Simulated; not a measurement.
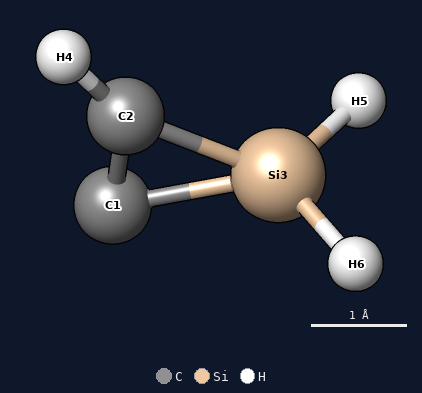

The input geometry (ball-and-stick view, seen at a tilt; atoms are numbered from 1 in the order of the input). Bond lengths as drawn: C–C 1.33 Å, C–H 1.08 Å, C–Si 1.80 to 1.82 Å and H–Si 1.48 Å.

# Run report: C₂H₃Si, geometry relaxation

The run: geometry relaxation of C₂H₃Si, multiplicity 2. Method and program: PBE0/def2-SVP, UKS.

Figures and captions count atoms from 1; the log counts them from 0 in places.

Input:
```yaml
crystal:
  periodic: [false, false, false]
  atoms:
    - {symbol: C, position_ang: [-0.358000, -0.819900, 0.163200]}
    - {symbol: C, position_ang: [0.836800, -0.330000, 0.466700]}
    - {symbol: Si, position_ang: [-0.185900, 0.871600, -0.438900]}
    - {symbol: H, position_ang: [1.727500, -0.673800, 0.975600]}
    - {symbol: H, position_ang: [-0.837800, 2.011300, 0.248800]}
    - {symbol: H, position_ang: [0.047800, 1.166200, -1.872600]}
basis:
  gaussian:
    orbitals: def2-SVP
hamiltonian:
  xc: {name: PBE0}
magnetization:
  spin_polarized: true
  initial_magnetization: 1
relax: {}
```

Command:
```bash
dft run run.yaml --threads 1 --pin off --max-ram 3480MiB --events-out events.jsonl --progress --plain --runs-dir runs
```

The program's output:
```
The last accepted step is kept in runs//last_step.txt (removed where the run ends without a failure and the disk answers)
Functional definition: PBE0
  name "PBE0"
  parameter a = 0.25
  parameter kappa = 0.804
  parameter beta = 0.06672455060314922
  exchange = (1 - a)*pbe_x(kappa = kappa, mu = beta*pi^2/3) + a*exact_x
  correlation = pbe_c(beta = beta)
668 factors; integrals over basis functions are off by at most 3.8e-4 eV
mean field evaluation 1: about -9982.4354 eV, gradient 2.5e1 eV
mean field evaluation 2: about -9979.4434 eV, gradient 3.3e1 eV
mean field evaluation 4: about -9986.1296 eV, gradient 3.4e0 eV
mean field evaluation 8: about -9986.2016 eV, gradient 9.6e-2 eV
mean field evaluation 16: about -9986.2019 eV, gradient 5.9e-5 eV
mean field -9986.20187172 eV, -366.9861498950 hartree, gradient 5.9e-5 eV, S^2 0.759373; 0 other end points of the search recorded, 0 dependent functions left out
the calculation of the forces begins
reference -9986.20189323 eV, -366.9861506856 hartree; 15, 14 occupied and 46, 47 virtual orbitals, 668 factors
relax step   1: F+E_penalty+E_count = -9986.20187172 eV  Δ(F+E_penalty+E_count) = +0.000e0 eV  max|allowed force component| = 1.431e0 eV/Å  Δτ_max = 0.0000 Å  (31 SCF iters, accepted)
these checks for a lower state are left out or cut short: starts, cluster_reference, orbital_swaps, neighbouring_geometries, increment
668 factors; integrals over basis functions are off by at most 3.9e-4 eV
mean field -9986.25019456 eV, -366.9879257267 hartree, gradient 2.1e-5 eV, S^2 0.759484; 0 other end points of the search recorded, 0 dependent functions left out
the calculation of the forces begins
reference -9986.25021610 eV, -366.9879265181 hartree; 15, 14 occupied and 46, 47 virtual orbitals, 668 factors
relax step   2: F+E_penalty+E_count = -9986.25019456 eV  Δ(F+E_penalty+E_count) = -4.832e-2 eV  max|allowed force component| = 9.857e-1 eV/Å  Δτ_max = 0.0226 Å  (36 SCF iters, accepted)
these checks for a lower state are left out or cut short: starts, cluster_reference, orbital_swaps, neighbouring_geometries, increment
668 factors; integrals over basis functions are off by at most 4.2e-4 eV
mean field evaluation 32: about -9986.2898 eV, gradient 2.0e-5 eV
mean field -9986.28981348 eV, -366.9893816949 hartree, gradient 2.0e-5 eV, S^2 0.760379; 0 other end points of the search recorded, 0 dependent functions left out
the calculation of the forces begins
reference -9986.28983493 eV, -366.9893824832 hartree; 15, 14 occupied and 46, 47 virtual orbitals, 668 factors
relax step   3: F+E_penalty+E_count = -9986.28981348 eV  Δ(F+E_penalty+E_count) = -3.962e-2 eV  max|allowed force component| = 2.626e-1 eV/Å  Δτ_max = 0.0436 Å  (37 SCF iters, accepted)
these checks for a lower state are left out or cut short: starts, cluster_reference, orbital_swaps, neighbouring_geometries, increment
668 factors; integrals over basis functions are off by at most 4.1e-4 eV
mean field -9986.29267648 eV, -366.9894869084 hartree, gradient 1.7e-5 eV, S^2 0.760559; 0 other end points of the search recorded, 0 dependent functions left out
the calculation of the forces begins
reference -9986.29269781 eV, -366.9894876922 hartree; 15, 14 occupied and 46, 47 virtual orbitals, 668 factors
relax step   4: F+E_penalty+E_count = -9986.29267648 eV  Δ(F+E_penalty+E_count) = -2.863e-3 eV  max|allowed force component| = 3.584e-1 eV/Å  Δτ_max = 0.0488 Å  (35 SCF iters, accepted)
these checks for a lower state are left out or cut short: starts, cluster_reference, orbital_swaps, neighbouring_geometries, increment
668 factors; integrals over basis functions are off by at most 4.1e-4 eV
mean field -9986.29599180 eV, -366.9896087443 hartree, gradient 1.5e-5 eV, S^2 0.760745; 0 other end points of the search recorded, 0 dependent functions left out
the calculation of the forces begins
reference -9986.29601313 eV, -366.9896095280 hartree; 15, 14 occupied and 46, 47 virtual orbitals, 668 factors
relax step   5: F+E_penalty+E_count = -9986.29599180 eV  Δ(F+E_penalty+E_count) = -3.315e-3 eV  max|allowed force component| = 6.437e-2 eV/Å  Δτ_max = 0.0176 Å  (36 SCF iters, accepted)
these checks for a lower state are left out or cut short: starts, cluster_reference, orbital_swaps, neighbouring_geometries, increment
668 factors; integrals over basis functions are off by at most 4.1e-4 eV
mean field -9986.29608203 eV, -366.9896120602 hartree, gradient 6.3e-5 eV, S^2 0.760758; 0 other end points of the search recorded, 0 dependent functions left out
the calculation of the forces begins
reference -9986.29610336 eV, -366.9896128439 hartree; 15, 14 occupied and 46, 47 virtual orbitals, 668 factors
relax step   6: F+E_penalty+E_count = -9986.29608203 eV  Δ(F+E_penalty+E_count) = -9.023e-5 eV  max|allowed force component| = 5.526e-3 eV/Å  Δτ_max = 0.0020 Å  (27 SCF iters, accepted)
668 factors; integrals over basis functions are off by at most 4.1e-4 eV
mean field evaluation 64: about -9986.2961 eV, gradient 4.0e-3 eV
```

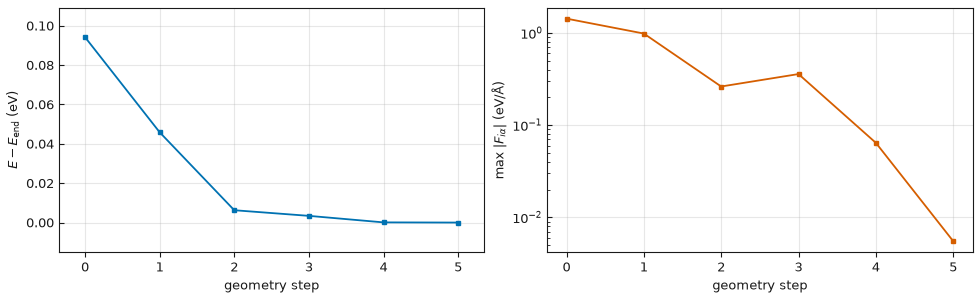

Progress of the relaxation, step by step (the first geometry is step 0 here and step 1 in the log).

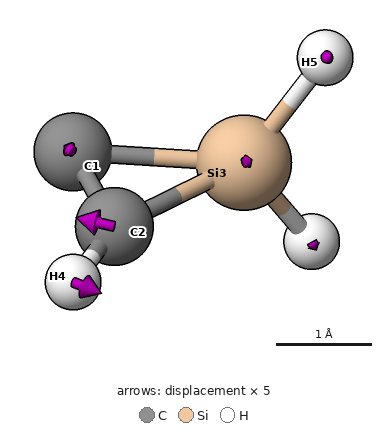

The starting structure with the displacements as pink arrows, magnified 5 times (ball-and-stick view, seen at a tilt). The two geometries are laid on each other by the best rigid fit. C2 moves most after the best rigid fit: 0.087 Å. By element the largest moves are C 0.087 Å, H 0.071 Å, Si 0.022 Å. Among the contacts that change: C2–Si3 1.819 → 1.889 Å, C1–Si3 1.804 → 1.842 Å, C1–C2 1.327 → 1.303 Å, C2–H4 1.082 → 1.091 Å. Among the angles that change: C1–C2–H4 137.0° → 147.9°, Si3–C2–H4 155.1° → 144.4°, C2–C1–Si3 69.2° → 71.5°. Over 5 geometry steps the energy falls by 0.094 eV. The largest force component goes from 1.4 to 0.0055 eV/Å. (Atoms are counted from 1 in the order of the input.)

```
mean field -9986.29608203 eV, -366.9896120602 hartree, gradient 6.3e-5 eV, S^2 0.760758; 1 other end points of the search recorded, 0 dependent functions left out
the calculation of the forces begins
reference -9986.29610336 eV, -366.9896128439 hartree; 15, 14 occupied and 46, 47 virtual orbitals, 668 factors
Total energy: -9986.29610336 eV, -366.9896128439 hartree
Atom 0 at    -0.379458    -0.840086     0.162239 Å, force     0.005219    -0.001157     0.002632 eV/Å
Atom 1 at     0.807171    -0.409523     0.486079 Å, force    -0.005526    -0.002711    -0.001265 eV/Å
Atom 2 at    -0.196545     0.887893    -0.449830 Å, force     0.001350    -0.000390     0.000758 eV/Å
Atom 3 at     1.764953    -0.613448     0.967155 Å, force    -0.000873     0.001242    -0.000845 eV/Å
Atom 4 at    -0.830854     2.027812     0.261713 Å, force     0.000314     0.001137    -0.001607 eV/Å
Atom 5 at     0.065133     1.172753    -1.884556 Å, force    -0.000484     0.001879     0.000326 eV/Å
Dipole moment:     0.247990     0.272195    -0.004921 e Å
```

Trajectory as extended XYZ (Å, eV, eV/Å), 6 frames, from step=1 to step=6:
```
6
Properties=species:S:1:pos:R:3:forces:R:3 step=1 energy=-9986.20187
C    -0.3580   -0.8199    0.1632    0.7517  -0.0095   0.3173
C     0.8368   -0.3300    0.4667   -0.8406  -1.4310   0.2197
Si   -0.1859    0.8716   -0.4389   -0.4506   1.0510  -0.6073
H     1.7275   -0.6738    0.9756    0.5368   0.2141   0.1386
H    -0.8378    2.0113    0.2488   -0.0321   0.1198   0.0461
H     0.0478    1.1662   -1.8726    0.0349   0.0555  -0.1143
6
Properties=species:S:1:pos:R:3:forces:R:3 step=2 energy=-9986.25020
C    -0.3565   -0.8319    0.1686    0.2366  -0.0082   0.1020
C     0.8291   -0.3507    0.4718   -0.1867  -0.9857   0.3148
Si   -0.1986    0.8721   -0.4444   -0.2500   0.7364  -0.3978
H     1.7421   -0.6675    0.9792    0.1967   0.2747  -0.0274
H    -0.8363    2.0249    0.2461   -0.0067  -0.0006   0.0242
H     0.0506    1.1785   -1.8784    0.0101  -0.0166  -0.0158
6
Properties=species:S:1:pos:R:3:forces:R:3 step=3 energy=-9986.28981
C    -0.3675   -0.8411    0.1677   -0.0474   0.0906  -0.0560
C     0.8161   -0.3909    0.4824    0.1850  -0.2626   0.1819
Si   -0.2054    0.8858   -0.4527    0.0240   0.0653  -0.0159
H     1.7644   -0.6420    0.9783   -0.1668   0.1889  -0.1449
H    -0.8364    2.0342    0.2562    0.0204  -0.0581  -0.0252
H     0.0593    1.1795   -1.8891   -0.0153  -0.0241   0.0600
6
Properties=species:S:1:pos:R:3:forces:R:3 step=4 energy=-9986.29268
C    -0.3906   -0.8452    0.1596    0.3584   0.0321   0.1372
C     0.8013   -0.4107    0.4842   -0.1623  -0.1619  -0.0043
Si   -0.1961    0.8789   -0.4460   -0.0871   0.2193  -0.1235
H     1.7674   -0.5964    0.9613   -0.1000  -0.0541  -0.0197
H    -0.8232    2.0264    0.2635    0.0017  -0.0236  -0.0096
H     0.0716    1.1724   -1.8798   -0.0105  -0.0118   0.0199
6
Properties=species:S:1:pos:R:3:forces:R:3 step=5 energy=-9986.29599
C    -0.3785   -0.8410    0.1630   -0.0389  -0.0092  -0.0126
C     0.8072   -0.4096    0.4861   -0.0217   0.0169  -0.0156
Si   -0.1967    0.8871   -0.4495   -0.0042   0.0131  -0.0072
H     1.7634   -0.6127    0.9662    0.0644  -0.0109   0.0312
H    -0.8303    2.0282    0.2613    0.0014  -0.0061  -0.0007
H     0.0654    1.1734   -1.8842   -0.0010  -0.0038   0.0048
6
Properties=species:S:1:pos:R:3:forces:R:3 step=6 energy=-9986.29608
C    -0.3795   -0.8401    0.1622    0.0052  -0.0012   0.0026
C     0.8072   -0.4095    0.4861   -0.0055  -0.0027  -0.0013
Si   -0.1965    0.8879   -0.4498    0.0014  -0.0004   0.0008
H     1.7650   -0.6134    0.9672   -0.0009   0.0012  -0.0008
H    -0.8309    2.0278    0.2617    0.0003   0.0011  -0.0016
H     0.0651    1.1728   -1.8846   -0.0005   0.0019   0.0003
```

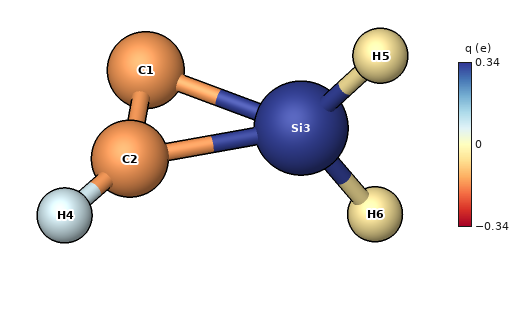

Mulliken charges, as the colour of each atom (ball-and-stick view, seen at a tilt; atoms are numbered from 1 in the order of the input). By element: C −0.15, Si +0.32 and H −0.05 to +0.08 e.

Results in brief:

```json
{"quantity": "outcome", "value": "converged"}
{"quantity": "total energy", "value": "−366.989613 hartree"}
{"quantity": "basis functions", "value": "61"}
{"quantity": "largest force", "value": "0.006 eV/Å"}
{"quantity": "⟨S²⟩", "value": "0.761"}
{"quantity": "SCF solution under orbital rotations", "value": "stable"}
{"quantity": "dipole moment", "value": "1.77 D"}
{"quantity": "hardware", "value": "1 thread of Arm Neoverse V2, 24 GiB of memory available, shared host"}
{"quantity": "wall time", "value": "17 s"}
{"quantity": "peak memory", "value": "0.14 GiB"}
```
